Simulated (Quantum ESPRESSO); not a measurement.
# Band gap under strain: 2H-MoS₂ monolayer

Runs of 2H-MoS₂ monolayer, by RPBE in Quantum ESPRESSO; each point is a run of its own.

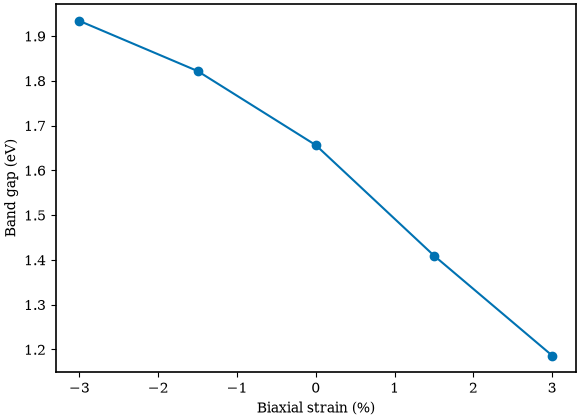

The gap is 1.66 eV in the starting cell, from which the strain counts, 1.93 eV at −3 % and 1.19 eV at +3 %. The gaps are taken between the mesh's k-points, so a finer mesh can make them a little smaller.

Values given without a source come from calculations.

Measured cost: 6.8 min on 2 MPI ranks of Arm Neoverse N1, shared host (Quantum ESPRESSO, whole script of 5 runs, RPBE, MoS2, k-mesh 12×12×1, cutoff 40 Ry).

[This study's Quantum ESPRESSO runs used version 7.5.]
